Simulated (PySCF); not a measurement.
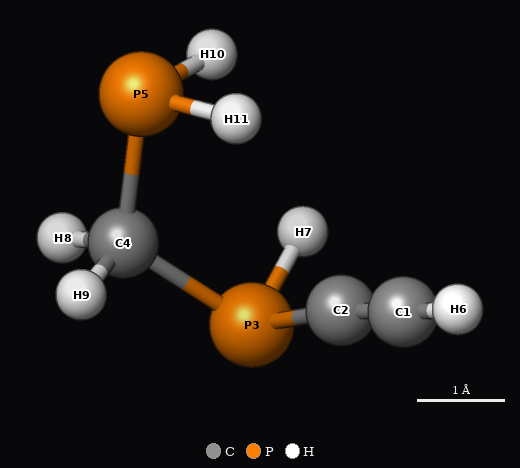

Figure 1. The structure as given in the input (ball-and-stick view, seen at a tilt; atoms are numbered from 1 in the order of the input).

# Run report: C$_{3}$H$_{6}$P$_{2}$, excited-state calculation

C$_{3}$H$_{6}$P$_{2}$, computed with TDDFT PBE0/def2-SVPD, vertical, gas phase, core orbitals frozen in the response (PySCF 2.14.0).

The geometry comes from this level: GFN2-xTB.

Input file
```
{"job": {"kind": "uv", "xc": "PBE0", "basis": "def2-SVPD", "nstates": 6, "ntriplets": 2}, "charge": 0, "multiplicity": 1}
C      2.494679     0.203823    -0.179756
C      1.505901    -0.415485    -0.473018
P      0.147851    -1.482183    -0.835324
C     -1.213513    -0.535563     0.030342
P     -1.464319     1.274655    -0.334216
H      3.340028     0.782684     0.055660
H     -0.077279    -0.923151    -2.107289
H     -2.156012    -1.048634    -0.196335
H     -1.058348    -0.637979     1.110953
H     -1.393883     1.153427    -1.723984
H     -0.119681     1.631077    -0.253235
```

The first line tells a small driver script what to run in PySCF; the rest is the geometry in Å.

Machine: 1 CPU thread, shared host.

Launched with:
```bash
OMP_NUM_THREADS=1 python <driver script> task.json out
```

What the program printed
```
coarse grid: 10232 points
cycle   1  E = -799.7245534186  dE =  3.863e-01  |g| = 3.289e-01  |ddm| = 5.888e+00
cycle   2  E = -799.7206990927  dE =  3.854e-03  |g| = 3.421e-01  |ddm| = 1.452e+00
cycle   3  E = -799.7535551645  dE = -3.286e-02  |g| = 6.086e-02  |ddm| = 5.641e-01
cycle   4  E = -799.7541427369  dE = -5.876e-04  |g| = 4.019e-02  |ddm| = 1.438e-01
cycle   5  E = -799.7545437378  dE = -4.010e-04  |g| = 1.016e-02  |ddm| = 6.332e-02
cycle   6  E = -799.7545723741  dE = -2.864e-05  |g| = 2.562e-03  |ddm| = 2.051e-02
cycle   7  E = -799.7545741781  dE = -1.804e-06  |g| = 6.111e-04  |ddm| = 4.619e-03
final grid: 89712 points
cycle   8  E = -799.8477281093  dE = -2.817e-05  |g| = 5.456e-03  |ddm| = 1.040e-01
cycle   9  E = -799.8477249008  dE =  3.208e-06  |g| = 6.450e-03  |ddm| = 1.775e-02
cycle  10  E = -799.8477364811  dE = -1.158e-05  |g| = 6.551e-04  |ddm| = 8.987e-03
cycle  11  E = -799.8477366071  dE = -1.260e-07  |g| = 1.843e-04  |ddm| = 1.346e-03
cycle  12  E = -799.8477366153  dE = -8.181e-09  |g| = 8.241e-05  |ddm| = 3.986e-04
cycle  13  E = -799.8477366168  dE = -1.485e-09  |g| = 4.255e-05  |ddm| = 1.699e-04
cycle  14  E = -799.8477366173  dE = -4.695e-10  |g| = 8.389e-06  |ddm| = 7.058e-05
```

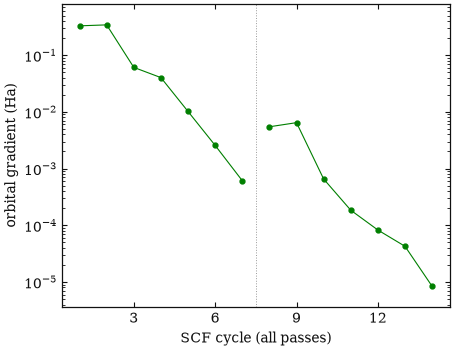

Figure 2. Convergence of the self-consistent field: orbital gradient against the SCF cycle. The dotted line marks the change from a coarse to the final integration grid. The first 7 cycles use a coarse grid, the final grid takes over at cycle 8, and the field converges after 14 cycles in all.

```
converged SCF energy = -799.8477366173

Static polarisability (au): isotropic 85.855, principal 67.706 88.711 101.148

Singlet excitations
state   eV       nm        f      main configurations
  1   5.0548    245.3   0.02745   H->L 0.91
  2   5.8021    213.7   0.05187   H->L+1 0.70, H-1->L 0.11
  3   5.8582    211.6   0.01267   H-1->L 0.63, H->L+1 0.15
  4   6.3147    196.3   0.01041   H->L+2 0.81, H-1->L 0.11
  5   6.4362    192.6   0.01919   H-2->L 0.39, H-1->L+1 0.33
  6   6.6272    187.1   0.01440   H->L+3 0.42, H->L+4 0.28, H-2->L+1 0.21

Triplet excitations (Tamm-Dancoff, eV): 4.3784 4.8030
```

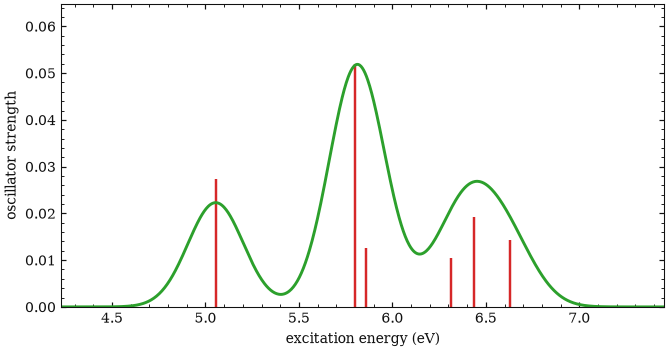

Figure 3. Computed excitations as sticks (degenerate states added up, dark ones marked on the axis), with a Gaussian envelope of 0.35 eV full width at half maximum, scaled to the tallest. Of the 6 states the lowest lies at 5.05 eV (f = 0.027); the strongest line is at 5.80 eV, or 214 nm (f = 0.052).

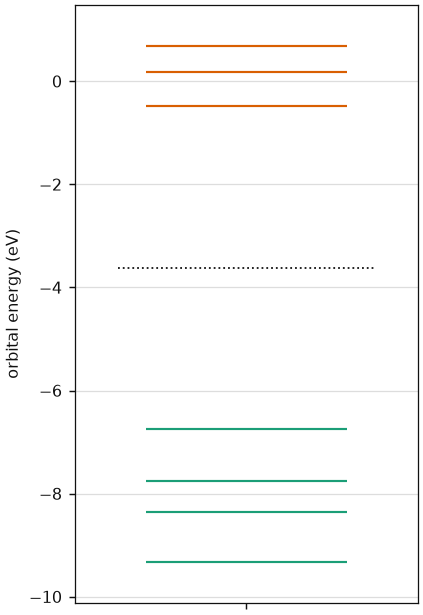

Figure 4. Orbital energies near the frontier; the dotted line parts filled from empty levels, and levels within 0.02 eV of each other stand side by side. Highest filled −6.75 eV, lowest empty −0.49 eV, 6.26 eV apart.

Key numbers

- outcome: converged
- total energy: −799.847737 hartree
- HOMO: −6.75 eV
- LUMO: −0.49 eV
- dipole moment: 0.19 D
- mean polarisability: 85.85 a.u.
- lowest singlet excitation: 5.05 eV
- wall time: 11 s
- peak memory: 0.69 GiB

Hardware used: one thread of Arm Neoverse V2. The machine was shared with other jobs.
